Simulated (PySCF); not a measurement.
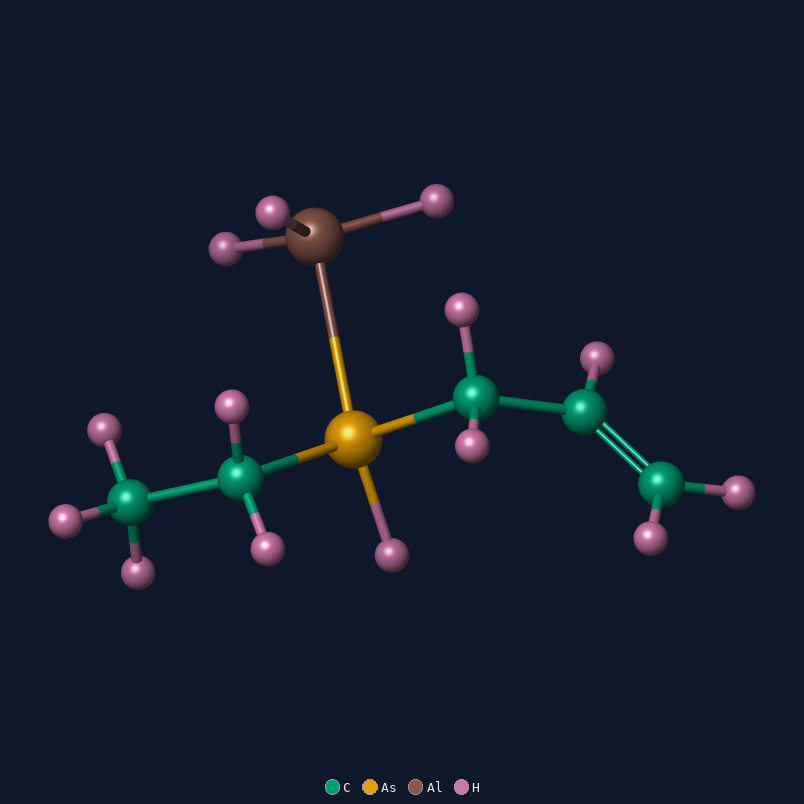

Ball-and-stick drawing of a structure. Multiple sticks mark multiple bonds (one Kekulé form).

The geometry was computed by an optimisation with GFN2-xTB. No frequency run is at hand to confirm it as a minimum.

Describe the molecule.

Formula C5H14AlAs. SMILES: `C=CC[As@H+]([AlH3-])CC`. Among its groups: alkene. This geometry has C1 symmetry. Coordination, clear cases only: 2 C trigonal planar; 3 C tetrahedral.

More results for the same structure follow; atom numbers are the same in all pictures, views and colours differ.

**Shape**

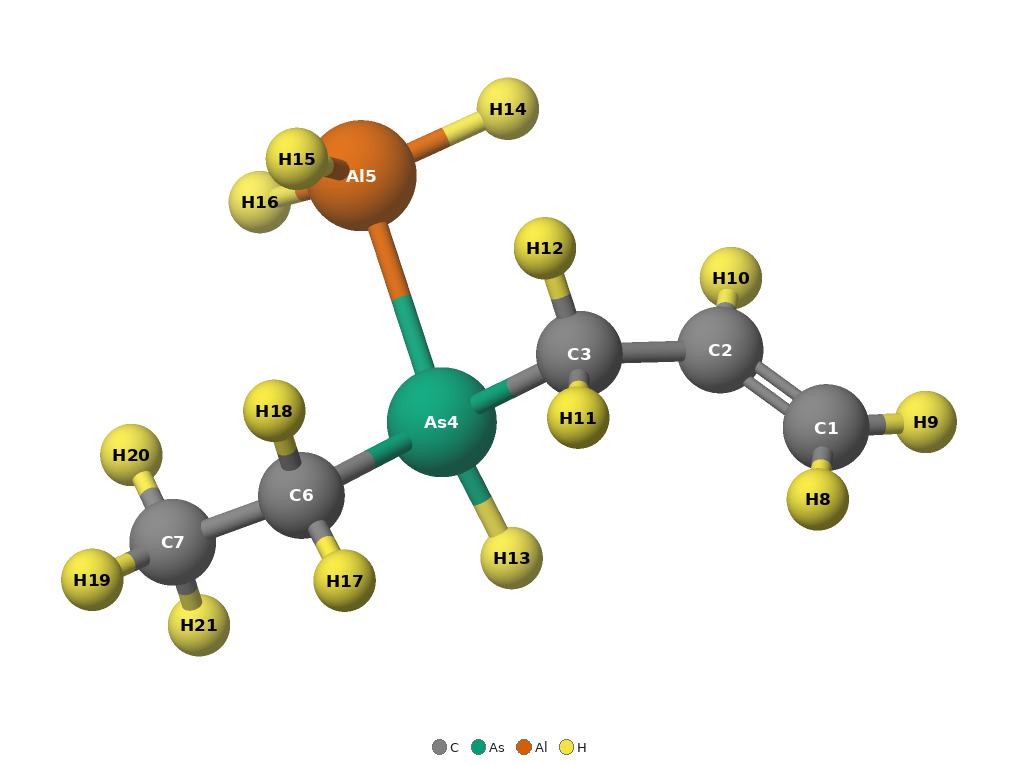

Atoms carry their numbers in the input. No frequency run is at hand to confirm it as a minimum.

Give the bond lengths. Leave out bonds to hydrogen.

| bond | length (Å) |
| --- | --- |
| C1–C2 | 1.322 |
| C2–C3 | 1.489 |
| C3–As4 | 1.972 |
| As4–Al5 | 2.575 |
| As4–C6 | 1.972 |
| C6–C7 | 1.526 |

**NMR shielding**

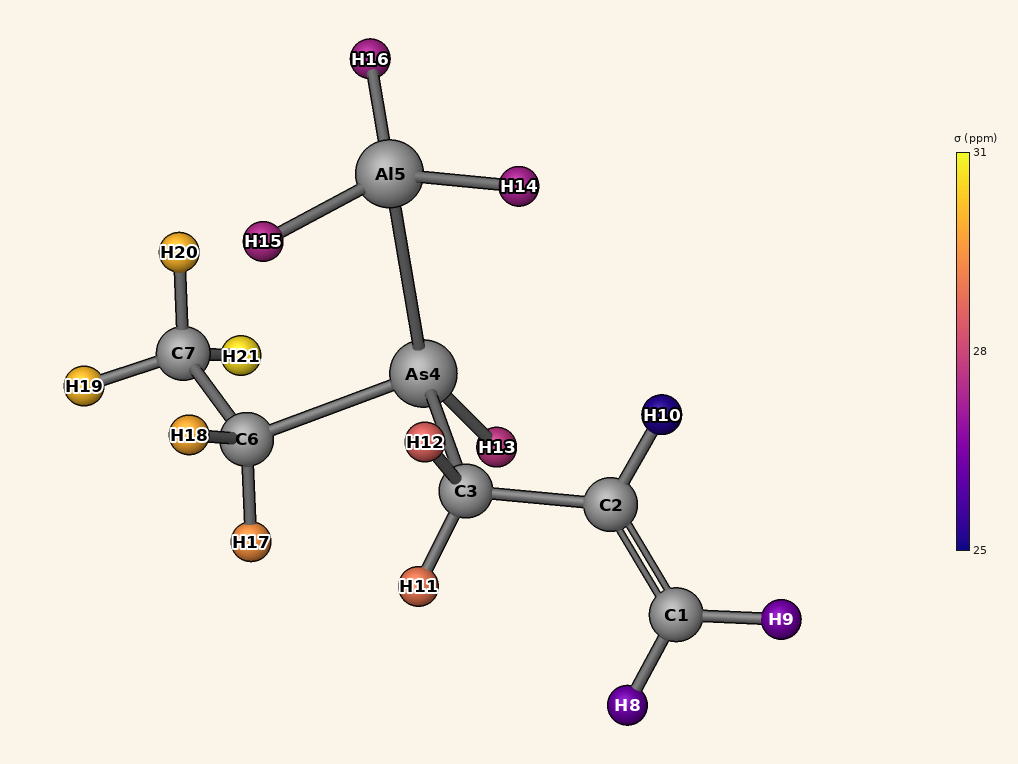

Atoms are coloured by their isotropic NMR shieldings (H only, the others grey). No frequency run is at hand to confirm it as a minimum. Method: GIAO PBE0/pcSseg-1 NMR shielding, non-relativistic, gas phase (PySCF 2.14.0).

Question: Which H atom is the most shielded (lowest chemical shift)?

Answer: H21 (30.61 ppm).

Question: Which H atom is the least shielded (highest chemical shift)?

Answer: H10 (25.22 ppm).

Question: How wide is the range of H shifts?

Answer: 5.39 ppm.

List the isotropic NMR shieldings of the H atoms.

| atom | σ (ppm) |
| --- | --- |
| H8 | 26.25 |
| H9 | 26.38 |
| H10 | 25.22 |
| H11 | 28.99 |
| H12 | 28.62 |
| H13 | 27.71 |
| H14 | 27.30 |
| H15 | 27.47 |
| H16 | 27.32 |
| H17 | 29.47 |
| H18 | 29.89 |
| H19 | 30.14 |
| H20 | 30.07 |
| H21 | 30.61 |

**Charges**

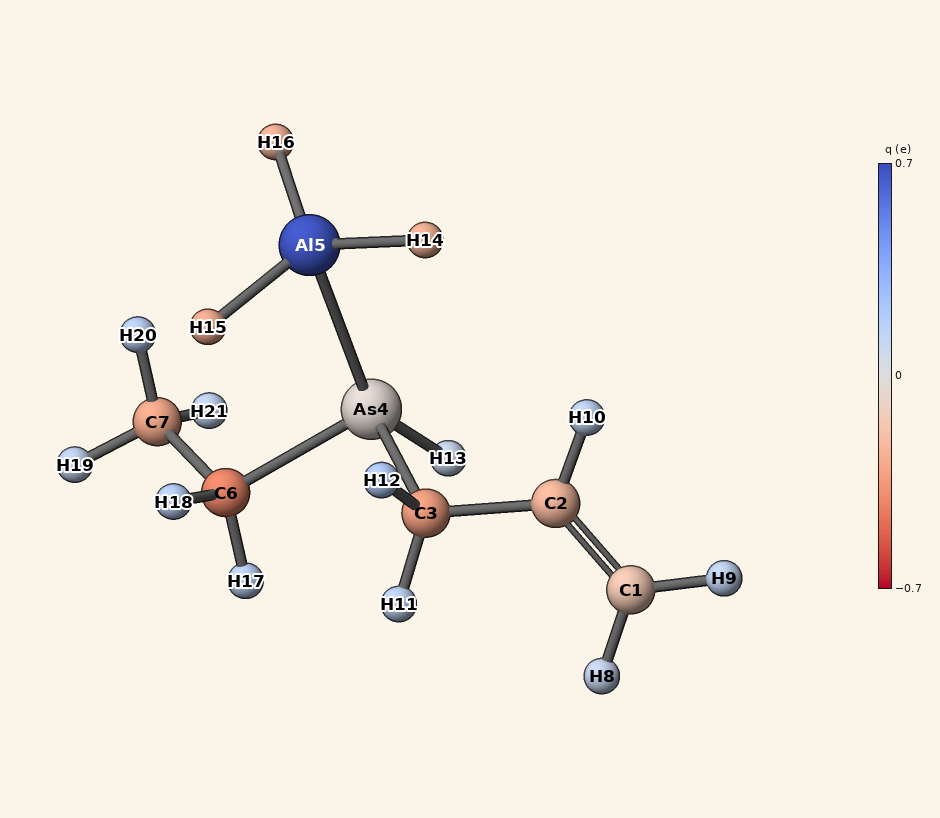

Atoms are coloured by their Mulliken charges. No frequency run is at hand to confirm it as a minimum. Method: PBE0/pcSseg-1, gas phase (PySCF 2.14.0).

Question: Which atom carries the highest charge (most positive or least negative)?

Answer: Al5 (0.65 e).

Question: And the lowest?

Answer: C6 (−0.40 e).

Give the Mulliken charges atom by atom.

| atom | value (e) |
| --- | --- |
| C1 | −0.14 |
| C2 | −0.22 |
| C3 | −0.31 |
| As4 | −0.03 |
| Al5 | 0.65 |
| C6 | −0.40 |
| C7 | −0.27 |
| H8 | 0.11 |
| H9 | 0.12 |
| H10 | 0.13 |
| H11 | 0.14 |
| H12 | 0.19 |
| H13 | 0.10 |
| H14 | −0.25 |
| H15 | −0.26 |
| H16 | −0.24 |
| H17 | 0.15 |
| H18 | 0.16 |
| H19 | 0.13 |
| H20 | 0.15 |
| H21 | 0.12 |

**Quadrupole coupling**

No frequency run is at hand to confirm it as a minimum. Electric field gradients from the ground-state density, PBE0/pcSseg-1 (PySCF 2.14.0), non-relativistic apart from any core potentials.

Give the largest field-gradient component, the quadrupole coupling constant and the asymmetry for 75As at As4 (Q = 314 mb), 27Al at Al5 (Q = 146.6 mb), 2H at H8 (Q = 2.86 mb), 2H at H9 (Q = 2.86 mb), 2H at H10 (Q = 2.86 mb), 2H at H11 (Q = 2.86 mb).

```tsv
atom	V_zz (a.u.)	e²qQ/h (MHz)	η
As4	−2.251	−166.1	0.11
Al5	1.085	37.4	0.12
H8	0.333	0.224	0.06
H9	0.338	0.227	0.05
H10	0.313	0.210	0.06
H11	0.301	0.202	0.03
```

Mulliken values depend strongly on the basis set and can even reverse the polarity of a bond. The geometry is semi-empirical. Around Al, As such bond lengths and angles can be off by a tenth of an ångström or more and by several degrees, and values that hang on the shape move with them.

The PBE0/pcSseg-1 NMR shielding run behind this (21 atoms in its input) took 40 s of wall time on one thread (processor not recorded).
